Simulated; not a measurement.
## Molecular dynamics of Li3ZnN2 (part 1 of 2)

System: Li3ZnN2 (disordered cell, 12 atoms in the cell).
Method: DFT with PBE, PAW plane waves, no spin polarisation.

The structure is a generated disordered packing, not a quenched model of a glass.

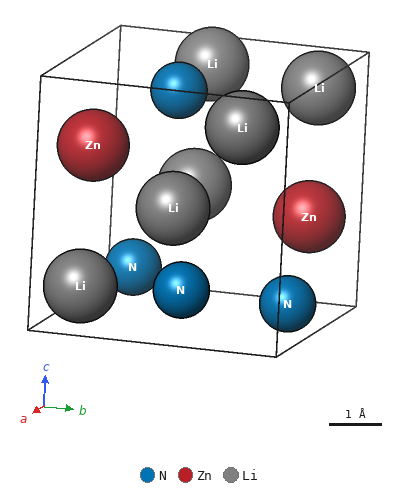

*The input geometry (spheres-only view of the cell of the calculation, seen slightly off an axis).*

## The input
```yaml
crystal:
  lattice:
    - [5.258627, -0.463214, -0.324887]
    - [0.512522, 5.071789, 0.156604]
    - [-0.590513, -0.319425, 4.930304]
  atoms:
    - { symbol: "N", position: [0.929066, 0.584445, 0.206032] }
    - { symbol: "N", position: [0.612371, 0.914642, 0.123832] }
    - { symbol: "N", position: [0.545726, 0.415362, 0.897426] }
    - { symbol: "N", position: [0.462146, 0.241976, 0.167545] }
    - { symbol: Zn, position: [0.200826, 0.855547, 0.378459] }
    - { symbol: Zn, position: [0.546285, 0.08359, 0.646497] }
    - { symbol: Li, position: [0.825836, 0.763063, 0.843141] }
    - { symbol: Li, position: [0.24418, 0.403285, 0.462532] }
    - { symbol: Li, position: [0.260315, 0.885108, 0.899233] }
    - { symbol: Li, position: [0.901462, 0.170877, 0.172815] }
    - { symbol: Li, position: [0.154715, 0.421203, 0.923156] }
    - { symbol: Li, position: [0.699464, 0.463453, 0.468921] }
kpoints:
  mp_grid: { grid: [3, 3, 3] }
magnetization:
  spin_polarized: false
scf:
  occupations: { method: fermi_dirac, width: 0.05 }
hamiltonian:
  pseudopotentials: { kind: paw }
  xc: pbe
basis:
  ecutwfc: 420
md:
  timestep: 0.5
  n_steps: 30
  ensemble: nvt_langevin
  temperature: 300.0
  initial_velocities: maxwell_boltzmann
  seed: 147650
```

Hardware: 2 threads of Intel Xeon @ 2.90GHz (Ice Lake), 12 GiB of memory available, shared host.

Launched with:
```bash
dft run input.yaml --threads 2 --pin off --max-ram 2560MiB --backend cpu --events-out ev --progress --plain --runs-dir out
```

## Log
```
Warning: md: disabling space-group detection — thermal motion breaks the input geometry's symmetry, so no spatial operation reduces the k-mesh or symmetrises the density; time reversal is kept, so that k and −k are solved as one point where they differ and the mesh holds both, and exact exchange and, on two spinor components, a DFT+U term hold to it where the run has them: on two components no moment then forms, and a state that bears one, which a typed moment (crystal.atoms[].spin; refused beside efield: under a hybrid functional) reaches, can lie lower, under hf by electronvolts; crystal.symmetry.detect: false (a key that needs symmetry detection or time reversal refuses this as the deck is read) with time_reversal: false beside it drops time reversal too
Engine: dft, x86_64-unknown-linux-gnu
Pseudopotentials: kind: paw
Pseudopotential: N, paw, valence charge 5, recommended cutoff 420 eV (normal), N.paw
Pseudopotential: Zn, paw, valence charge 12, recommended cutoff 420 eV (normal), Zn.paw
Pseudopotential: Li, paw, valence charge 3, recommended cutoff 420 eV (normal), Li.paw
Functional definition: PBE
  parameter kappa = 0.804
  parameter beta = 0.06672455060314922
  exchange = pbe_x(kappa = kappa, mu = beta*pi^2/3)
  correlation = pbe_c(beta = beta)
Crystal: 12 atoms, lattice volume = 132.051 Å³
Basis set: ecut = 420 eV, 2581 PW (Γ), exchange–correlation on 72×72×72 points (8 copies of the dense FFT grid, shifted against one another)
Bands: 43, of which v1, the nominal top of the filled ones, is band 31 counted from 1 (30 counted from 0)
Symmetry: 1 space group operations
k-points: 14 of 27 (time reversal used)
Non-local potential: N, projectors of the file, l = 0: 2, l = 1: 2, l = 2: 1
Non-local potential: Zn, projectors of the file, l = 0: 2, l = 1: 2, l = 2: 3, l = 3: 1
Non-local potential: Li, projectors of the file, l = 0: 3, l = 1: 2, l = 2: 1
PAW form: soft (Blöchl's): semilocal exchange-correlation on the pseudo side does not see the compensation charge
PAW one-centre angular grid: N, 110 points (default); XC on 64 Gauss nodes
PAW one-centre angular grid: Zn, 590 points (default); XC on 64 Gauss nodes
PAW one-centre angular grid: Li, 110 points (default); XC on 64 Gauss nodes
Initial density: superposition of atomic densities (neutral atoms: chi_scale 0, normalization atom), corrected by the library's trained network
Initial wavefunctions: pseudopotential atomic-orbital guess
Functional: x = pbe(κ = 0.804, μ = 0.2195149727645171), c = pbe(β = 0.06672455060314922)
SCF iter   1: F=—  HF=-9396.057411 eV  |F-HF|=—  |Δ(HF+E_count)|=         —  Δρ=8.88e-3  dr2=1.39e-1  ethr=1.77e-3  ⟨swp⟩=6.1  Hψ=2663  notcnv=0  defer=16
preconditioner: auto → Kerker (q_TF=auto, 2.405 Å⁻¹)  [metal: Δε(μ)=0.003 eV  Ē_g=10.184 eV  σ=0.050 eV  W_gap=0.01  n_scr=26 (ndim 8)  ℏωp=22.8 eV  f_vac=0.000  D(μ)=4.58/eV (n_scr^D=30)]
SCF iter   2: F=—  HF=-9396.044131 eV  |F-HF|=—  |Δ(HF+E_count)|=   1.33e-2  Δρ=4.40e-3  dr2=4.37e-2  ethr=2.25e-4  ⟨swp⟩=1.4  Hψ=729  notcnv=0  defer=35
SCF iter   3: F=—  HF=-9396.039378 eV  |F-HF|=—  |Δ(HF+E_count)|=   4.75e-3  Δρ=1.63e-3  dr2=3.42e-3  ethr=7.05e-5  ⟨swp⟩=2.8  Hψ=867  notcnv=0  defer=35
SCF iter   4: F=—  HF=-9396.038314 eV  |F-HF|=—  |Δ(HF+E_count)|=   1.06e-3  Δρ=7.73e-4  dr2=8.66e-4  ethr=5.52e-6  ⟨swp⟩=2.0  Hψ=705  notcnv=0  defer=35
SCF iter   5: F=—  HF=-9396.038129 eV  |F-HF|=—  |Δ(HF+E_count)|=   1.84e-4  Δρ=2.14e-4  dr2=1.56e-4  ethr=1.40e-6  ⟨swp⟩=2.4  Hψ=821  notcnv=0  defer=35
SCF iter   6: F=—  HF=-9396.038109 eV  |F-HF|=—  |Δ(HF+E_count)|=   2.00e-5  Δρ=6.78e-5  dr2=1.36e-5  ethr=2.52e-7  ⟨swp⟩=2.3  Hψ=787  notcnv=0  defer=35
SCF iter   7: F=—  HF=-9396.038119 eV  |F-HF|=—  |Δ(HF+E_count)|=   9.88e-6  Δρ=4.05e-5  dr2=2.59e-6  ethr=2.19e-8  ⟨swp⟩=2.0  Hψ=920  notcnv=0  defer=35
SCF iter   8: F=—  HF=-9396.038118 eV  |F-HF|=—  |Δ(HF+E_count)|=   1.61e-6  Δρ=2.83e-5  dr2=9.51e-7  ethr=4.18e-9  ⟨swp⟩=2.1  Hψ=835  notcnv=0  defer=35
SCF iter   9: F=—  HF=-9396.038117 eV  |F-HF|=—  |Δ(HF+E_count)|=   3.61e-7  Δρ=8.74e-6  dr2=1.43e-7  ethr=1.53e-9  ⟨swp⟩=2.0  Hψ=696  notcnv=0  defer=35
SCF iter  10: F=—  HF=-9396.038117 eV  |F-HF|=—  |Δ(HF+E_count)|=   3.95e-8  Δρ=2.30e-6  dr2=1.38e-8  ethr=2.30e-10  ⟨swp⟩=2.2  Hψ=774  notcnv=0  defer=35
SCF iter  11: F=-9396.038117 eV  HF=-9396.038117 eV  |F-HF|=2.22e-10  |Δ(HF+E_count)|=   2.88e-9  Δρ=4.05e-7  dr2=5.04e-10  ethr=1.94e-11  ⟨swp⟩=4.0  Hψ=1798  notcnv=0
SCF 1 converged in 11 iterations: F = -9396.038117 eV  dr2 = 5.04e-10
  greatest PAW one-centre occupation: 1.000 electrons in one spin orbital (limit 2), on the Li atom at site 7 (counted from 0), in its partial waves of l = 0
md step     0: t =     0.00 fs  T =   275.0 K  F+E_penalty+E_count = -9396.03811719 eV  E_kin = 0.426558 eV  (11 SCF iters)
Initial density: handed on by an earlier stage of this run
Initial wavefunctions: those handed on with the density
iter 1 solved again at ethr=1.28e-6 eV; its pass at ethr=3.10e-3 eV (dr2=7.96e-4 eV) is discarded
SCF iter   1: F=—  HF=-9396.055277 eV  |F-HF|=—  |Δ(HF+E_count)|=         —  Δρ=9.03e-4  dr2=9.55e-4  ethr=1.28e-6  ⟨swp⟩=2.1  Hψ=2592  notcnv=0
preconditioner: auto → Kerker (q_TF=auto, 2.405 Å⁻¹)  [metal: Δε(μ)=0.019 eV  Ē_g=10.168 eV  σ=0.050 eV  W_gap=0.09  n_scr=26 (ndim 8)  ℏωp=22.8 eV  f_vac=0.000  D(μ)=4.88/eV (n_scr^D=34)]
SCF iter   2: F=—  HF=-9396.055165 eV  |F-HF|=—  |Δ(HF+E_count)|=   1.12e-4  Δρ=4.22e-4  dr2=2.37e-4  ethr=1.28e-6  ⟨swp⟩=1.0  Hψ=602  notcnv=0
SCF iter   3: F=—  HF=-9396.055127 eV  |F-HF|=—  |Δ(HF+E_count)|=   3.87e-5  Δρ=9.41e-5  dr2=1.88e-5  ethr=3.82e-7  ⟨swp⟩=2.4  Hψ=903  notcnv=0
SCF iter   4: F=—  HF=-9396.055135 eV  |F-HF|=—  |Δ(HF+E_count)|=   8.03e-6  Δρ=7.83e-5  dr2=8.49e-6  ethr=3.03e-8  ⟨swp⟩=2.4  Hψ=969  notcnv=0
SCF iter   5: F=—  HF=-9396.055132 eV  |F-HF|=—  |Δ(HF+E_count)|=   2.67e-6  Δρ=2.23e-5  dr2=9.21e-7  ethr=1.37e-8  ⟨swp⟩=2.0  Hψ=756  notcnv=0
SCF iter   6: F=—  HF=-9396.055132 eV  |F-HF|=—  |Δ(HF+E_count)|=   1.18e-7  Δρ=6.11e-6  dr2=5.23e-8  ethr=1.48e-9  ⟨swp⟩=2.9  Hψ=1024  notcnv=0
SCF iter   7: F=—  HF=-9396.055132 eV  |F-HF|=—  |Δ(HF+E_count)|=   3.68e-9  Δρ=4.10e-6  dr2=1.66e-8  ethr=1.94e-11  ⟨swp⟩=4.0  Hψ=1869  notcnv=0
SCF iter   8: F=-9396.055132 eV  HF=-9396.055132 eV  |F-HF|=3.55e-9  |Δ(HF+E_count)|=   6.34e-9  Δρ=1.58e-6  dr2=3.46e-9  ethr=1.94e-11  ⟨swp⟩=4.0  Hψ=1792  notcnv=0
SCF 2 converged in 8 iterations: F = -9396.055132 eV  dr2 = 3.46e-9
md step     1: t =     0.50 fs  T =   279.6 K  F+E_penalty+E_count = -9396.05513199 eV  E_kin = 0.433671 eV  (8 SCF iters)
[... from here on the SCF iterations and repeated set-up lines of each step are left out, up to the last step ...]
SCF 3 converged in 8 iterations: F = -9396.080114 eV  dr2 = 4.03e-9
md step     2: t =     1.00 fs  T =   290.8 K  F+E_penalty+E_count = -9396.08011382 eV  E_kin = 0.451015 eV  (8 SCF iters)
SCF 4 converged in 8 iterations: F = -9396.112489 eV  dr2 = 4.55e-9
md step     3: t =     1.50 fs  T =   304.4 K  F+E_penalty+E_count = -9396.11248860 eV  E_kin = 0.472195 eV  (8 SCF iters)
SCF 5 converged in 8 iterations: F = -9396.152146 eV  dr2 = 5.36e-9
md step     4: t =     2.00 fs  T =   316.0 K  F+E_penalty+E_count = -9396.15214562 eV  E_kin = 0.490120 eV  (8 SCF iters)
SCF 6 converged in 5 iterations: F = -9396.199334 eV  dr2 = 4.27e-9
md step     5: t =     2.50 fs  T =   342.6 K  F+E_penalty+E_count = -9396.19933362 eV  E_kin = 0.531476 eV  (5 SCF iters)
SCF 7 converged in 5 iterations: F = -9396.253969 eV  dr2 = 4.41e-9
md step     6: t =     3.00 fs  T =   371.8 K  F+E_penalty+E_count = -9396.25396878 eV  E_kin = 0.576782 eV  (5 SCF iters)
SCF 8 converged in 5 iterations: F = -9396.316465 eV  dr2 = 5.92e-9
md step     7: t =     3.50 fs  T =   421.1 K  F+E_penalty+E_count = -9396.31646514 eV  E_kin = 0.653224 eV  (5 SCF iters)
SCF 9 converged in 5 iterations: F = -9396.387664 eV  dr2 = 1.07e-8
md step     8: t =     4.00 fs  T =   468.5 K  F+E_penalty+E_count = -9396.38766429 eV  E_kin = 0.726763 eV  (5 SCF iters)
SCF 10 converged in 5 iterations: F = -9396.468247 eV  dr2 = 4.51e-9
md step     9: t =     4.50 fs  T =   535.4 K  F+E_penalty+E_count = -9396.46824713 eV  E_kin = 0.830481 eV  (5 SCF iters)
SCF 11 converged in 9 iterations: F = -9396.557716 eV  dr2 = 2.24e-9
md step    10: t =     5.00 fs  T =   597.1 K  F+E_penalty+E_count = -9396.55771607 eV  E_kin = 0.926233 eV  (9 SCF iters)
SCF 12 converged in 5 iterations: F = -9396.654645 eV  dr2 = 2.94e-9
md step    11: t =     5.50 fs  T =   652.4 K  F+E_penalty+E_count = -9396.65464480 eV  E_kin = 1.011944 eV  (5 SCF iters)
SCF 13 converged in 5 iterations: F = -9396.758678 eV  dr2 = 8.84e-9
md step    12: t =     6.00 fs  T =   710.4 K  F+E_penalty+E_count = -9396.75867768 eV  E_kin = 1.101965 eV  (5 SCF iters)
SCF 14 converged in 4 iterations: F = -9396.870992 eV  dr2 = 8.09e-9
md step    13: t =     6.50 fs  T =   808.7 K  F+E_penalty+E_count = -9396.87099157 eV  E_kin = 1.254383 eV  (4 SCF iters)
SCF 15 converged in 6 iterations: F = -9396.990073 eV  dr2 = 1.57e-9
md step    14: t =     7.00 fs  T =   850.2 K  F+E_penalty+E_count = -9396.99007261 eV  E_kin = 1.318812 eV  (6 SCF iters)
SCF 16 converged in 4 iterations: F = -9397.115552 eV  dr2 = 7.76e-9
md step    15: t =     7.50 fs  T =   926.6 K  F+E_penalty+E_count = -9397.11555250 eV  E_kin = 1.437260 eV  (4 SCF iters)
SCF 17 converged in 5 iterations: F = -9397.247763 eV  dr2 = 3.85e-9
md step    16: t =     8.00 fs  T =   981.2 K  F+E_penalty+E_count = -9397.24776343 eV  E_kin = 1.521985 eV  (5 SCF iters)
SCF 18 converged in 5 iterations: F = -9397.386167 eV  dr2 = 8.84e-9
md step    17: t =     8.50 fs  T =  1089.3 K  F+E_penalty+E_count = -9397.38616679 eV  E_kin = 1.689567 eV  (5 SCF iters)
SCF 19 converged in 5 iterations: F = -9397.530214 eV  dr2 = 4.18e-9
md step    18: t =     9.00 fs  T =  1186.4 K  F+E_penalty+E_count = -9397.53021405 eV  E_kin = 1.840261 eV  (5 SCF iters)
SCF 20 converged in 5 iterations: F = -9397.678035 eV  dr2 = 3.41e-9
md step    19: t =     9.50 fs  T =  1268.3 K  F+E_penalty+E_count = -9397.67803472 eV  E_kin = 1.967224 eV  (5 SCF iters)
SCF 21 converged in 9 iterations: F = -9397.829313 eV  dr2 = 6.42e-9
md step    20: t =    10.00 fs  T =  1362.6 K  F+E_penalty+E_count = -9397.82931301 eV  E_kin = 2.113588 eV  (9 SCF iters)
SCF 22 converged in 5 iterations: F = -9397.981942 eV  dr2 = 8.72e-9
md step    21: t =    10.50 fs  T =  1407.5 K  F+E_penalty+E_count = -9397.98194156 eV  E_kin = 2.183265 eV  (5 SCF iters)
SCF 23 converged in 6 iterations: F = -9398.136033 eV  dr2 = 2.52e-9
md step    22: t =    11.00 fs  T =  1516.9 K  F+E_penalty+E_count = -9398.13603334 eV  E_kin = 2.352882 eV  (6 SCF iters)
SCF 24 converged in 5 iterations: F = -9398.292803 eV  dr2 = 2.77e-9
md step    23: t =    11.50 fs  T =  1614.4 K  F+E_penalty+E_count = -9398.29280272 eV  E_kin = 2.504059 eV  (5 SCF iters)
SCF 25 converged in 4 iterations: F = -9398.451016 eV  dr2 = 9.75e-9
md step    24: t =    12.00 fs  T =  1708.3 K  F+E_penalty+E_count = -9398.45101622 eV  E_kin = 2.649760 eV  (4 SCF iters)
SCF 26 converged in 5 iterations: F = -9398.608641 eV  dr2 = 2.44e-9
md step    25: t =    12.50 fs  T =  1802.5 K  F+E_penalty+E_count = -9398.60864066 eV  E_kin = 2.795868 eV  (5 SCF iters)
SCF 27 converged in 5 iterations: F = -9398.762261 eV  dr2 = 7.11e-9
md step    26: t =    13.00 fs  T =  1864.9 K  F+E_penalty+E_count = -9398.76226059 eV  E_kin = 2.892678 eV  (5 SCF iters)
SCF 28 converged in 5 iterations: F = -9398.909438 eV  dr2 = 3.96e-9
md step    27: t =    13.50 fs  T =  1908.0 K  F+E_penalty+E_count = -9398.90943807 eV  E_kin = 2.959469 eV  (5 SCF iters)
SCF 29 converged in 4 iterations: F = -9399.048747 eV  dr2 = 9.35e-9
md step    28: t =    14.00 fs  T =  1953.5 K  F+E_penalty+E_count = -9399.04874669 eV  E_kin = 3.030078 eV  (4 SCF iters)
SCF 30 converged in 5 iterations: F = -9399.178779 eV  dr2 = 2.57e-9
md step    29: t =    14.50 fs  T =  1997.7 K  F+E_penalty+E_count = -9399.17877901 eV  E_kin = 3.098600 eV  (5 SCF iters)
iter 1 solved again at ethr=1.74e-5 eV; its pass at ethr=3.10e-3 eV (dr2=1.08e-2 eV) is discarded
SCF iter   1: F=—  HF=-9399.300937 eV  |F-HF|=—  |Δ(HF+E_count)|=         —  Δρ=3.32e-3  dr2=1.35e-2  ethr=1.74e-5  ⟨swp⟩=2.8  Hψ=2565  notcnv=0
preconditioner: auto → Kerker (q_TF=auto, 2.405 Å⁻¹)  [metal: Δε(μ)=0.091 eV  Ē_g=11.147 eV  σ=0.050 eV  W_gap=0.42  n_scr=26 (ndim 8)  ℏωp=22.8 eV  f_vac=0.000  D(μ)=2.98/eV (n_scr^D=20)]
SCF iter   2: F=—  HF=-9399.299151 eV  |F-HF|=—  |Δ(HF+E_count)|=   1.79e-3  Δρ=1.54e-3  dr2=3.17e-3  ethr=1.74e-5  ⟨swp⟩=1.0  Hψ=602  notcnv=0
SCF iter   3: F=—  HF=-9399.298690 eV  |F-HF|=—  |Δ(HF+E_count)|=   4.61e-4  Δρ=2.58e-4  dr2=1.34e-4  ethr=5.11e-6  ⟨swp⟩=2.0  Hψ=678  notcnv=0
SCF iter   4: F=—  HF=-9399.298691 eV  |F-HF|=—  |Δ(HF+E_count)|=   9.89e-7  Δρ=2.16e-4  dr2=4.78e-5  ethr=2.16e-7  ⟨swp⟩=2.0  Hψ=835  notcnv=0
SCF iter   5: F=—  HF=-9399.298684 eV  |F-HF|=—  |Δ(HF+E_count)|=   6.60e-6  Δρ=6.28e-5  dr2=6.40e-6  ethr=7.71e-8  ⟨swp⟩=2.0  Hψ=798  notcnv=0
SCF iter   6: F=—  HF=-9399.298684 eV  |F-HF|=—  |Δ(HF+E_count)|=   3.01e-8  Δρ=1.65e-5  dr2=4.61e-7  ethr=1.03e-8  ⟨swp⟩=3.0  Hψ=962  notcnv=0
SCF iter   7: F=—  HF=-9399.298684 eV  |F-HF|=—  |Δ(HF+E_count)|=   2.43e-8  Δρ=6.33e-6  dr2=7.10e-8  ethr=7.44e-10  ⟨swp⟩=2.0  Hψ=879  notcnv=0
SCF iter   8: F=—  HF=-9399.298684 eV  |F-HF|=—  |Δ(HF+E_count)|=   1.88e-8  Δρ=6.64e-6  dr2=4.19e-8  ethr=1.94e-11  ⟨swp⟩=5.0  Hψ=2057  notcnv=0
SCF iter   9: F=-9399.298684 eV  HF=-9399.298684 eV  |F-HF|=1.78e-9  |Δ(HF+E_count)|=   2.25e-8  Δρ=1.55e-6  dr2=4.76e-9  ethr=1.94e-11  ⟨swp⟩=3.0  Hψ=2131  notcnv=0
SCF 31 converged in 9 iterations: F = -9399.298684 eV  dr2 = 4.76e-9
md step    30: t =    15.00 fs  T =  2092.8 K  F+E_penalty+E_count = -9399.29868404 eV  E_kin = 3.246168 eV  (9 SCF iters)
```

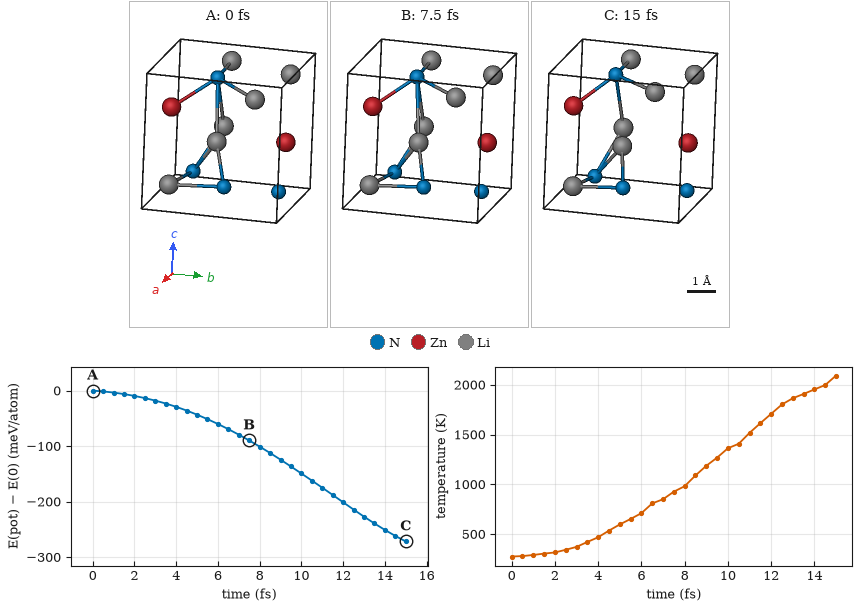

*Frames of the molecular dynamics (ball-and-stick, simulation cell, seen slightly off an axis) above the curves, on which the letters mark them.*

The trajectory kept here has 31 frames over 15 fs. The temperature starts at 275 K, ranges from 275 to 2093 K and averages 1543 K over the second half. The potential energy ends 271.7 meV/atom below its first value. With the common drift removed, the root-mean-square displacement is 0.20 Å, and N1 has moved furthest (0.33 Å).

The run behind this (12 atoms in its input) took 88 s of wall time on 2 threads of Intel Xeon Platinum 8375C (Ice Lake). The machine was shared, and the program was a development build.
